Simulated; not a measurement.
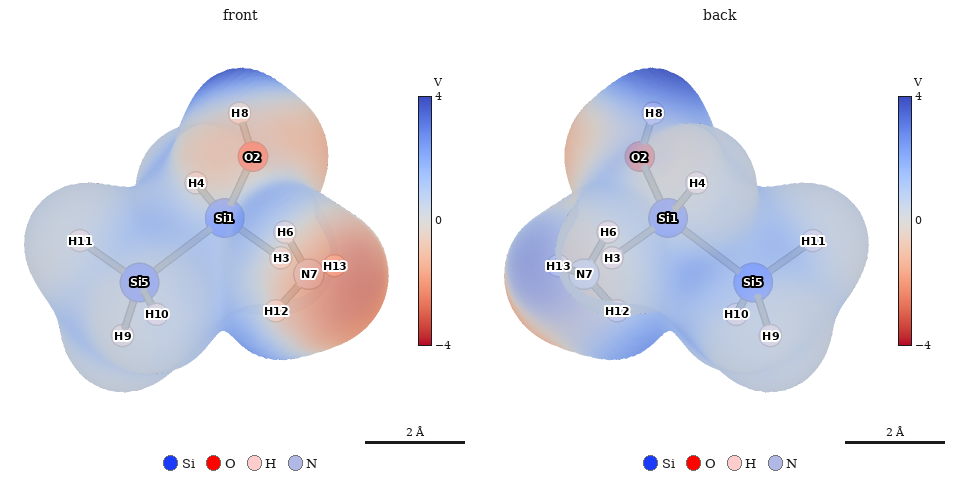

*H$_{6}$OSi$_{2}$···NH$_{3}$. The molecular electrostatic potential painted on the density surface at 0.004 e/bohr³, seen from the front and from behind; the colour scale runs from red (negative) to blue (positive).*

Not at a stationary point (largest force 1.0 eV/Å).

Method: RKS PBE-D4/def2-mTZVP.

Input file:

```
crystal:
  periodic: [false, false, false]
  atoms:
    - { symbol: Si, position_ang: [-0.5421, 0.6611, -0.1404] }
    - { symbol: O, position_ang: [1.0335, 0.265, 1.1452] }
    - { symbol: H, position_ang: [-1.297, 0.9921, -1.393] }
    - { symbol: H, position_ang: [-0.643, 1.9615, 0.5319] }
    - { symbol: Si, position_ang: [-1.2837, -1.3939, 0.5779] }
    - { symbol: H, position_ang: [1.6538, 0.3701, 0.0329] }
    - { symbol: "N", position_ang: [1.2771, 0.6013, -1.2314] }
    - { symbol: H, position_ang: [1.3551, 0.9215, 1.7623] }
    - { symbol: H, position_ang: [-2.5135, -1.787, -0.1265] }
    - { symbol: H, position_ang: [-0.3356, -2.4969, 0.3868] }
    - { symbol: H, position_ang: [-1.6418, -1.3864, 2.0009] }
    - { symbol: H, position_ang: [1.3689, -0.1659, -1.8754] }
    - { symbol: H, position_ang: [1.5684, 1.4576, -1.6712] }
basis:
  gaussian: { orbitals: def2-mTZVP }
hamiltonian:
  xc: pbe
  dispersion: d4
relax:
  f_tol: 0.15
  max_steps: 25
  restrain:
    - { distance: [0, 6], at: 3.12, k: 30.0 }
    - { distance: [5, 1], at: 2.27, k: 30.0 }
    - { distance: [0, 1], at: 1.77, k: 30.0 }
    - { distance: [5, 6], at: 1.02, k: 30.0 }
output:
  orbitals: {}
```

Command:

```sh
dft run input.yaml --threads 4 --pin off --max-ram 5120MiB --backend cpu --events-out ev --progress --plain --runs-dir out
```

The fields are those of the run's last geometry, not of the input's.

Question: Which sites attract a positive test charge, and which a negative one?

Answer: A positive charge is drawn to the negative regions and a negative charge to the positive ones. The most negative region (about −2.4 V) lies over N7, the most positive (about +3.5 V) over H8. N7 is a likely acceptor of a hydrogen bond.

Time and hardware: the PBE-D4/def2-mTZVP relaxation behind this (13 atoms in its input) needed 36 s on 4 threads of Arm Neoverse N1, with a peak memory of 0.16 GiB. The host was shared with other jobs. The program was a development build.
